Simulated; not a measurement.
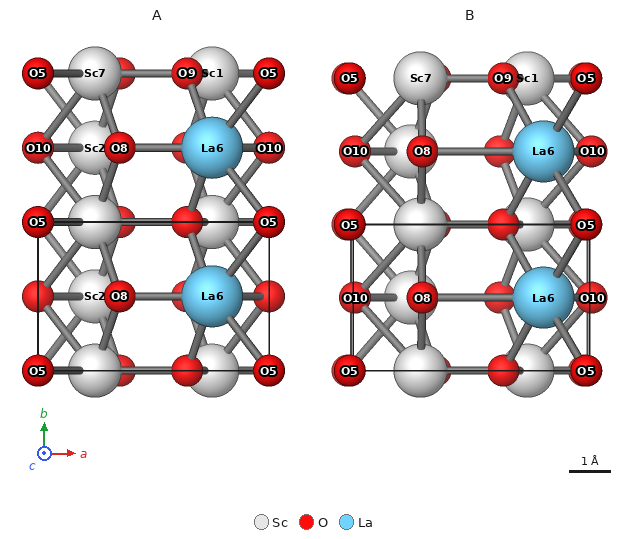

Two geometries of solid LaSc3O6 (built on the A-type host type), drawn at one scale. One is the start of a relaxation, the other its converged end. Style: ball-and-stick. Shown: the cell of the calculation, repeated 1 × 2 × 1 with one cell outlined, along the c axis.

The calculation used DFT, PBE, plane waves, PAW. Set-up: plane-wave cutoff 420 eV; k-point mesh 4 × 6 × 4; occupations fermi dirac; smearing width 0.02 eV; no spin polarisation; cell and atoms relaxed; force threshold 0.005 eV/Å.

### Which geometry has the lower energy?

Structure B is the relaxed one. The atom that moves furthest relative to the cell is an O atom (0.34 Å along −a). By element the largest moves are O 0.34 Å, La 0.30 Å, Sc 0.26 Å. Cell: a 5.649 → 5.782 Å (+2.4 %), b 3.633 → 3.573 Å (−1.7 %), c 6.293 → 6.157 Å (−2.2 %), β 90.0° → 89.0°. Volume −1.5 %. Near-neighbour distances that change, for instance: La–O 2.258 → 2.955 Å, La–O 3.392 → 2.828 Å, O–Sc 2.517 → 3.002 Å, O–Sc 2.517 → 2.145 Å. Bond angles that change, for instance: O–Sc–O 162.6° → 144.3°, Sc–O–La 180.0° → 163.7°, La–O–Sc 73.8° → 88.6°. The space group stays Pm (No. 6). After 11 accepted moves (14 points after the start) the energy has fallen by 165 meV per atom. The largest force component goes from 3.2 to 0.0039 eV/Å. Pressure: −2.64 GPa at the start and 0.01 GPa at the end. The line search rejected the trial step at point 4 of the run. The SCF was repeated twice at an unchanged geometry on a basis and grid sized afresh for the cell, which shifted the energy by 0.3 meV per atom at most. Cost: 89 s on 4 threads of Arm Neoverse V2, on a shared host, peak memory 0.55 GiB.
